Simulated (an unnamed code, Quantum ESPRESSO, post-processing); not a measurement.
# Work function of Li(110), 5 layers, one monolayer of Mg on longbridge sites, part 5 of 6

How much energy does it take to lift an electron out of Li(110), 5 layers, one monolayer of Mg on longbridge sites, and how far do the settings matter?

Quantum ESPRESSO 7.5; plane-wave DFT, PBE, GBRV ultrasoft pseudopotentials; geometry and cross-check by the unnamed code with PAW datasets.

So far. Step 8 (Self-consistent run: open boundaries by the effective …): More iterations help only where the error still falls; otherwise the mixing, the start or the set-up has to change. Step 10 (Ground state: LDA, GBRV ultrasoft): The vacuum levels are read from the outermost 0.7 Å of the cell on either side.

## 11. Ground state: PBEsol, GBRV ultrasoft

Level of this step: plane-wave DFT, PBEsol, GBRV ultrasoft pseudopotentials (Quantum ESPRESSO 7.5).

File gbrv-pbesol.in:

```
&control
  prefix = 'gbrv-pbesol'
  outdir = './out'
  pseudo_dir = './pseudo'
  calculation = 'scf'
  tprnfor = .true.
/
&system
  ibrav = 0
  nat = 6
  ntyp = 2
  ecutwfc = 40
  ecutrho = 200
  occupations = 'smearing'
  smearing = 'mv'
  degauss = 0.02
  assume_isolated = 'esm'
  esm_bc = 'bc1'
/
&electrons
  conv_thr = 1e-07
  mixing_beta = 0.4
  electron_maxstep = 120
  mixing_mode = 'local-TF'
/
ATOMIC_SPECIES
  Li  6.9400  li_pbesol_v1.4.uspp.F.UPF
  Mg  24.3050  mg_pbesol_v1.4.uspp.F.UPF
CELL_PARAMETERS angstrom
  2.46780266630000 -1.74500000000000 0.00000000000000
  2.46780266630000 1.74500000000000 0.00000000000000
  0.00000000000000 0.00000000000000 28.87121066540000
ATOMIC_POSITIONS crystal
  Li  0.000000000000 0.000000000000 -0.210620732553
  Li  0.500000000000 0.500000000000 -0.125144487853
  Li  0.000000000000 0.000000000000 -0.039668243253
  Li  0.500000000000 0.500000000000 0.044449037204
  Li  0.000000000000 0.000000000000 0.127390919171
  Mg  0.500000000000 0.500000000000 0.210620732553
K_POINTS automatic
  8 8 1 0 0 0
```

Launch:

```
> OMP_NUM_THREADS=1 mpirun -n 2 pw.x -nk 2 -in gbrv-pbesol.in > gbrv-pbesol.out
```

The log of the run:

```text
[banner, memory and clock lines left out]
Program PWSCF v.7.5 starts
[citation notice left out]

[...]
Message from routine setup:
[...]
bravais-lattice index     =            0
     lattice parameter (alat)  =       5.7116  a.u.
     unit-cell volume          =    1678.0212 (a.u.)^3
     number of atoms/cell      =            6
     number of atomic types    =            2
     number of electrons       =        25.00
     number of Kohn-Sham states=           17
     kinetic-energy cutoff     =      40.0000  Ry
     charge density cutoff     =     200.0000  Ry
     scf convergence threshold =      1.0E-07
     mixing beta               =       0.4000
     number of iterations used =            8  local-TF  mixing
     Exchange-correlation= SLA  PW   PSX  PSC
                           (   1   4  10   8   0   0   0)

     Effective Screening Medium Method
     Boundary Conditions: Vacuum-Slab-Vacuum
     total charge in unit cell        =   0.0000
     grid points for fit at edges     =        4

[...]
PseudoPot. # 1 for Li read from file:
     ./pseudo/li_pbesol_v1.4.uspp.F.UPF
     Pseudo is Ultrasoft, Zval =  3.0
     Generated by new atomic code, or converted to UPF format
     Using radial grid of  751 points,  5 beta functions with:
                l(1) =   0
                l(2) =   0
                l(3) =   0
                l(4) =   1
                l(5) =   1
     Q(r) pseudized with 10 coefficients,  rinner =    1.150   1.150   1.150

     PseudoPot. # 2 for Mg read from file:
     ./pseudo/mg_pbesol_v1.4.uspp.F.UPF
     Pseudo is Ultrasoft, Zval = 10.0
     Generated by new atomic code, or converted to UPF format
     Using radial grid of  821 points,  7 beta functions with:
                l(1) =   0
                l(2) =   0
                l(3) =   0
                l(4) =   1
                l(5) =   1
                l(6) =   2
                l(7) =   2
     Q(r) pseudized with  8 coefficients,  rinner =    1.200   1.200   1.200
                                                       1.200   1.200

     atomic species   valence    mass     pseudopotential
     Li                3.00     6.94000     Li( 1.00)
     Mg               10.00    24.30500     Mg( 1.00)

      4 Sym. Ops. (no inversion) found

[...]
number of k points=    21  Marzari-Vanderbilt smearing, width (Ry)=  0.0200
[...]
Dense  grid:    80083 G-vectors     FFT dimensions: (  25,  25, 250)

     Smooth grid:    57473 G-vectors     FFT dimensions: (  24,  24, 225)

     Initial potential from superposition of free atoms

     starting charge      22.4457, renormalised to      25.0000

     negative rho (up, down):  3.368E-04 0.000E+00
     Starting wfcs are   30 randomized atomic wfcs

     Self-consistent Calculation

     iteration #  1     ecut=    40.00 Ry     beta= 0.40
     Davidson diagonalization with overlap
     c_bands:  5 eigenvalues not converged
     c_bands:  4 eigenvalues not converged
     c_bands:  5 eigenvalues not converged
     c_bands:  1 eigenvalues not converged
     ethr =  1.00E-02,  avg # of iterations = 28.4

     negative rho (up, down):  3.738E-01 0.000E+00

     total energy              =    -178.55076204 Ry
     estimated scf accuracy    <     889.74886712 Ry

     iteration #  2     ecut=    40.00 Ry     beta= 0.40
[...]
c_bands:  1 eigenvalues not converged
     c_bands:  1 eigenvalues not converged
     c_bands:  2 eigenvalues not converged
[...]
negative rho (up, down):  3.817E-01 0.000E+00

[...]
total energy              =    -198.22560220 Ry
     estimated scf accuracy    <     155.34174588 Ry

     iteration #  3     ecut=    40.00 Ry     beta= 0.40
[...]
negative rho (up, down):  2.926E-01 0.000E+00

[...]
total energy              =    -200.14451393 Ry
     estimated scf accuracy    <      52.15548209 Ry

     iteration #  4     ecut=    40.00 Ry     beta= 0.40
[...]
negative rho (up, down):  2.652E-01 0.000E+00

[...]
total energy              =    -198.04643149 Ry
     estimated scf accuracy    <      38.62066576 Ry

     iteration #  5     ecut=    40.00 Ry     beta= 0.40
[...]
c_bands:  1 eigenvalues not converged
     c_bands:  1 eigenvalues not converged
     c_bands:  2 eigenvalues not converged
     c_bands:  2 eigenvalues not converged
     c_bands:  1 eigenvalues not converged
     c_bands:  1 eigenvalues not converged
     c_bands:  1 eigenvalues not converged
[...]
negative rho (up, down):  2.522E-01 0.000E+00

[...]
total energy              =    -200.39743286 Ry
     estimated scf accuracy    <      23.77390581 Ry

     iteration #  6     ecut=    40.00 Ry     beta= 0.40
[...]
negative rho (up, down):  2.624E-01 0.000E+00

[...]
total energy              =    -200.62899416 Ry
     estimated scf accuracy    <      23.07792568 Ry

[...]
iteration #102     ecut=    40.00 Ry     beta= 0.40
[...]
negative rho (up, down):  5.915E-06 0.000E+00

[...]
total energy              =    -196.92087054 Ry
     estimated scf accuracy    <       0.00000023 Ry

     iteration #103     ecut=    40.00 Ry     beta= 0.40
[...]
negative rho (up, down):  5.870E-06 0.000E+00

[...]
total energy              =    -196.92087001 Ry
     estimated scf accuracy    <       0.00000023 Ry

     iteration #104     ecut=    40.00 Ry     beta= 0.40
[...]
negative rho (up, down):  7.013E-06 0.000E+00

[...]
total energy              =    -196.92086973 Ry
     estimated scf accuracy    <       0.00000023 Ry

     iteration #105     ecut=    40.00 Ry     beta= 0.40
[...]
negative rho (up, down):  2.005E-05 0.000E+00

[...]
End of self-consistent calculation

          k = 0.0000 0.0000 0.0000 (  7183 PWs)   bands (ev):

   -79.3799 -50.0747 -49.6329 -49.5819 -49.5724 -49.4164 -46.3617 -46.3147
   -46.3095  -8.7846  -6.9378  -6.4875  -5.7460  -4.8714  -4.0039  -3.3844
    -0.7032

          k = 0.0765 0.1083 0.0000 (  7203 PWs)   bands (ev):

   -79.3795 -50.0735 -49.6316 -49.5803 -49.5716 -49.4151 -46.3612 -46.3177
   -46.3113  -8.5045  -6.7196  -6.2676  -5.5224  -4.6387  -3.7503  -3.1040
    -0.5003

[...]
the Fermi energy is    -3.5716 ev

!    total energy              =    -196.92086197 Ry
     estimated scf accuracy    <       0.00000007 Ry
     smearing contrib. (-TS)   =       0.00001093 Ry
     internal energy E=F+TS    =    -196.92087289 Ry

     The total energy is F=E-TS. E is the sum of the following terms:
     one-electron contribution =    2265.20319154 Ry
     hartree contribution      =   -1146.84947349 Ry
     xc contribution           =     -32.87712835 Ry
     ewald contribution        =   -1282.39746260 Ry

     convergence has been achieved in 105 iterations

     Forces acting on atoms (cartesian axes, Ry/au):

     atom    1 type  1   force =     0.00000000    0.00000000    0.00343494
     atom    2 type  1   force =     0.00000000    0.00000000   -0.00194200
     atom    3 type  1   force =     0.00000000    0.00000000   -0.00164154
     atom    4 type  1   force =     0.00000000    0.00000000    0.00019566
     atom    5 type  1   force =     0.00000000    0.00000000    0.00038465
     atom    6 type  2   force =     0.00000000    0.00000000   -0.00043407

     Total force =     0.004317     Total SCF correction =     0.000167

[...]
```

This step gave:

| Item | Value |
| --- | --- |
| free energy | -2679.2448 eV |
| Fermi energy | -3.572 eV |
| vacuum line at the lower end of the cell, over the Fermi level | 3.316 eV |
| vacuum line at the upper end of the cell, over the Fermi level | 3.828 eV |

The potential energy, planar mean oscillates, so the rows of the table below give means over windows of 2.42 Å about each position, cut where the curve ends. Its maxima inside the range that stand out by 2 % of the span (Å: eV): -4.8: 1.86, -2.4: 1.88, 0.1: 1.76, 2.5: 1.75, 4.7: 1.19. Its minima: -6.1: -2.82, -3.6: -2.50, -1.1: -2.44, 1.3: -2.45, 3.7: -2.26, 6.1: -11.3.

Electrostatic potential energy of an electron; zero at the Fermi level. The potential energy, planar mean by z; means over each step:

| z (Å) | potential energy, planar mean (eV) |
| --- | --- |
| -13.23 | 3.32 |
| -10.81 | 3.31 |
| -8.39 | 2.89 |
| -5.97 | -0.485 |
| -3.55 | -0.217 |
| -1.13 | -0.188 |
| 1.29 | -0.217 |
| 3.71 | -0.208 |
| 6.13 | -4.32 |
| 8.55 | 3.38 |
| 10.97 | 3.83 |
| 13.39 | 3.83 |

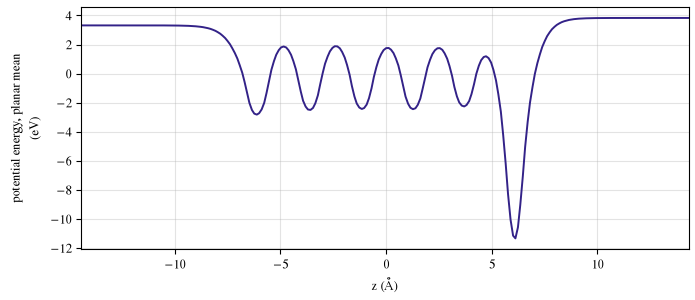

Potential energy, planar mean, plotted against z.

## 12. All levels side by side

All levels:

| level | upper face (eV) | lower face (eV) | dipole (e Å) | CPU time (s) |
| --- | --- | --- | --- | --- |
| QE PBE GBRV, sawtooth | 3.784 | 3.279 | -0.02407 | - |
| QE LDA GBRV ultrasoft, ESM bc1 | 3.911 | 3.38 | - | - |
| QE PBEsol GBRV ultrasoft, ESM bc1 | 3.828 | 3.316 | - | - |
| unnamed-code PBE PAW, sawtooth (time of the whole relaxation) | 3.777 | 3.295 | -0.02295 | 35.73 |

The times are CPU seconds on a shared host.

## 13. Self-consistent run, with diagonalization = cg and conv_thr = 1e-10

A sensitivity test on the input.

Level of this step: plane-wave DFT, PBE, GBRV ultrasoft pseudopotentials (Quantum ESPRESSO 7.5).

File esm.w0.in:

```
&control
  prefix = 'esm.w0'
  outdir = './out'
  pseudo_dir = './pseudo'
  calculation = 'scf'
  tprnfor = .true.
/
&system
  ibrav = 0
  nat = 6
  ntyp = 2
  ecutwfc = 40
  ecutrho = 200
  occupations = 'smearing'
  smearing = 'mv'
  degauss = 0.02
  assume_isolated = 'esm'
  esm_bc = 'bc1'
/
&electrons
  conv_thr = 1e-10
  mixing_beta = 0.4
  electron_maxstep = 120
  mixing_mode = 'local-TF'
  diagonalization = 'cg'
/
ATOMIC_SPECIES
  Li  6.9400  li_pbe_v1.4.uspp.F.UPF
  Mg  24.3050  mg_pbe_v1.4.uspp.F.UPF
CELL_PARAMETERS angstrom
  2.46780266630000 -1.74500000000000 0.00000000000000
  2.46780266630000 1.74500000000000 0.00000000000000
  0.00000000000000 0.00000000000000 28.87121066540000
ATOMIC_POSITIONS crystal
  Li  0.000000000000 0.000000000000 -0.210620732553
  Li  0.500000000000 0.500000000000 -0.125144487853
  Li  0.000000000000 0.000000000000 -0.039668243253
  Li  0.500000000000 0.500000000000 0.044449037204
  Li  0.000000000000 0.000000000000 0.127390919171
  Mg  0.500000000000 0.500000000000 0.210620732553
K_POINTS automatic
  8 8 1 0 0 0
```

Launch:

```
> OMP_NUM_THREADS=1 mpirun -n 2 pw.x -nk 2 -in esm.w0.in > esm.w0.out
```

The log of the run:

```text
[banner, memory and clock lines left out]
Program PWSCF v.7.5 starts
[citation notice left out]

[...]
Message from routine setup:
[...]
bravais-lattice index     =            0
     lattice parameter (alat)  =       5.7116  a.u.
     unit-cell volume          =    1678.0212 (a.u.)^3
     number of atoms/cell      =            6
     number of atomic types    =            2
     number of electrons       =        25.00
     number of Kohn-Sham states=           17
     kinetic-energy cutoff     =      40.0000  Ry
     charge density cutoff     =     200.0000  Ry
     scf convergence threshold =      1.0E-10
     mixing beta               =       0.4000
     number of iterations used =            8  local-TF  mixing
     Exchange-correlation=  SLA  PW   PBX  PBC
                           (   1   4   3   4   0   0   0)

     Effective Screening Medium Method
     Boundary Conditions: Vacuum-Slab-Vacuum
     total charge in unit cell        =   0.0000
     grid points for fit at edges     =        4

[...]
PseudoPot. # 1 for Li read from file:
     ./pseudo/li_pbe_v1.4.uspp.F.UPF
     Pseudo is Ultrasoft, Zval =  3.0
     Generated by new atomic code, or converted to UPF format
     Using radial grid of  751 points,  5 beta functions with:
                l(1) =   0
                l(2) =   0
                l(3) =   0
                l(4) =   1
                l(5) =   1
     Q(r) pseudized with 10 coefficients,  rinner =    1.150   1.150   1.150

     PseudoPot. # 2 for Mg read from file:
     ./pseudo/mg_pbe_v1.4.uspp.F.UPF
     Pseudo is Ultrasoft, Zval = 10.0
     Generated by new atomic code, or converted to UPF format
     Using radial grid of  821 points,  7 beta functions with:
                l(1) =   0
                l(2) =   0
                l(3) =   0
                l(4) =   1
                l(5) =   1
                l(6) =   2
                l(7) =   2
     Q(r) pseudized with  8 coefficients,  rinner =    1.200   1.200   1.200
                                                       1.200   1.200

     atomic species   valence    mass     pseudopotential
     Li                3.00     6.94000     Li( 1.00)
     Mg               10.00    24.30500     Mg( 1.00)

      4 Sym. Ops. (no inversion) found

[...]
number of k points=    21  Marzari-Vanderbilt smearing, width (Ry)=  0.0200
[...]
Dense  grid:    80083 G-vectors     FFT dimensions: (  25,  25, 250)

     Smooth grid:    57473 G-vectors     FFT dimensions: (  24,  24, 225)

     Initial potential from superposition of free atoms

     starting charge      22.4461, renormalised to      25.0000

     negative rho (up, down):  3.366E-04 0.000E+00
     Starting wfcs are   30 randomized atomic wfcs

     Self-consistent Calculation

     iteration #  1     ecut=    40.00 Ry     beta= 0.40
     CG style diagonalization
     c_bands:  1 eigenvalues not converged
     c_bands:  1 eigenvalues not converged
     c_bands:  1 eigenvalues not converged
     c_bands:  1 eigenvalues not converged
     c_bands:  2 eigenvalues not converged
     c_bands:  2 eigenvalues not converged
     c_bands:  2 eigenvalues not converged
     c_bands:  1 eigenvalues not converged
     ethr =  1.00E-02,  avg # of iterations =  9.7

     negative rho (up, down):  4.718E-01 0.000E+00

     total energy              =    -125.55545382 Ry
     estimated scf accuracy    <     906.34769884 Ry

     iteration #  2     ecut=    40.00 Ry     beta= 0.40
[...]
negative rho (up, down):  3.634E-01 0.000E+00

[...]
total energy              =    -204.28512740 Ry
     estimated scf accuracy    <      41.70334461 Ry

     iteration #  3     ecut=    40.00 Ry     beta= 0.40
[...]
negative rho (up, down):  2.772E-01 0.000E+00

[...]
total energy              =    -203.21178648 Ry
     estimated scf accuracy    <      41.47040974 Ry

     iteration #  4     ecut=    40.00 Ry     beta= 0.40
[...]
negative rho (up, down):  1.642E-01 0.000E+00

[...]
total energy              =    -200.52718444 Ry
     estimated scf accuracy    <      35.64236851 Ry

     iteration #  5     ecut=    40.00 Ry     beta= 0.40
[...]
negative rho (up, down):  3.891E-01 0.000E+00

[...]
total energy              =    -198.04514428 Ry
     estimated scf accuracy    <      26.72204705 Ry

     iteration #  6     ecut=    40.00 Ry     beta= 0.40
[...]
negative rho (up, down):  1.476E-01 0.000E+00

[...]
total energy              =    -198.37325188 Ry
     estimated scf accuracy    <       6.53587454 Ry

[...]
iteration #102     ecut=    40.00 Ry     beta= 0.40
[...]
negative rho (up, down):  2.142E-05 0.000E+00

[...]
total energy              =    -197.64182594 Ry
     estimated scf accuracy    <       0.00000011 Ry

     iteration #103     ecut=    40.00 Ry     beta= 0.40
[...]
negative rho (up, down):  2.132E-05 0.000E+00

[...]
total energy              =    -197.64182809 Ry
     estimated scf accuracy    <          3.1E-09 Ry

     iteration #104     ecut=    40.00 Ry     beta= 0.40
[...]
negative rho (up, down):  2.103E-05 0.000E+00

[...]
total energy              =    -197.64182716 Ry
     estimated scf accuracy    <          2.8E-10 Ry

     iteration #105     ecut=    40.00 Ry     beta= 0.40
[...]
negative rho (up, down):  2.038E-05 0.000E+00

[...]
End of self-consistent calculation

          k = 0.0000 0.0000 0.0000 (  7183 PWs)   bands (ev):

   -79.6410 -50.5670 -50.1509 -50.0967 -50.0877 -49.9424 -46.4333 -46.3852
   -46.3797  -8.7512  -6.9031  -6.4526  -5.7113  -4.8340  -3.9595  -3.3352
    -0.6939

          k = 0.0765 0.1083 0.0000 (  7203 PWs)   bands (ev):

   -79.6406 -50.5658 -50.1497 -50.0952 -50.0869 -49.9413 -46.4328 -46.3881
   -46.3816  -8.4708  -6.6845  -6.2324  -5.4875  -4.6013  -3.7061  -3.0551
    -0.4945

[...]
the Fermi energy is    -3.5322 ev

!    total energy              =    -197.64182740 Ry
     estimated scf accuracy    <          3.3E-11 Ry
     smearing contrib. (-TS)   =      -0.00000029 Ry
     internal energy E=F+TS    =    -197.64182711 Ry

     The total energy is F=E-TS. E is the sum of the following terms:
     one-electron contribution =    2265.04365731 Ry
     hartree contribution      =   -1146.61065821 Ry
     xc contribution           =     -33.67736361 Ry
     ewald contribution        =   -1282.39746260 Ry

     convergence has been achieved in 105 iterations

     Forces acting on atoms (cartesian axes, Ry/au):

     atom    1 type  1   force =     0.00000000    0.00000000    0.00352185
     atom    2 type  1   force =     0.00000000    0.00000000   -0.00199440
     atom    3 type  1   force =     0.00000000    0.00000000   -0.00168597
     atom    4 type  1   force =     0.00000000    0.00000000    0.00019136
     atom    5 type  1   force =     0.00000000    0.00000000   -0.00023365
     atom    6 type  2   force =     0.00000000    0.00000000    0.00019700

     Total force =     0.004399     Total SCF correction =     0.000011

[...]
```

This step gave:

```
free energy                                                    : -2689.0541 eV
Fermi energy                                                   : -3.532 eV
vacuum line at the lower end of the cell, over the Fermi level : 3.284 eV
vacuum line at the upper end of the cell, over the Fermi level : 3.780 eV
```

The potential energy, planar mean oscillates, so the rows of the table below give means over windows of 2.42 Å about each position, cut where the curve ends. Its maxima inside the range that stand out by 2 % of the span (Å: eV): -4.8: 1.86, -2.4: 1.88, 0.1: 1.76, 2.5: 1.75, 4.7: 1.16. Its minima: -6.1: -2.72, -3.6: -2.43, -1.1: -2.36, 1.3: -2.37, 3.7: -2.19, 6.1: -11.3.

Electrostatic potential energy of an electron; zero at the Fermi level. Table of potential energy, planar mean by z; means over each step:

| z (Å) | potential energy, planar mean (eV) |
| --- | --- |
| -13.23 | 3.28 |
| -10.81 | 3.28 |
| -8.39 | 2.87 |
| -5.97 | -0.449 |
| -3.55 | -0.202 |
| -1.13 | -0.170 |
| 1.29 | -0.198 |
| 3.71 | -0.202 |
| 6.13 | -4.32 |
| 8.55 | 3.34 |
| 10.97 | 3.78 |
| 13.39 | 3.78 |

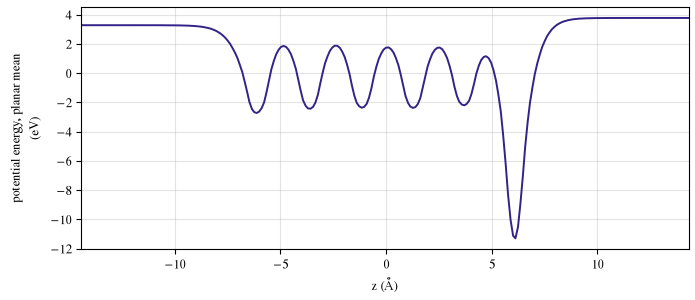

Potential energy, planar mean, plotted against z.

[end of part 5 of 6]

[Logs are printed without paths, hosts, clocks, repeated set-up lines and the standing remarks that a program may print on its own settings, such as how far it seeks lower states.]

[Hosts, paths, dates, database ids (printed as entryN), source tags and the programs' standing remarks are cut or masked in the printed files.]

[Maps of the electrostatic potential energy from the unnamed code leave out the sawtooth potential of an applied field or a dipole correction, so their vacuum need not be flat; planar profiles and work functions include it.]
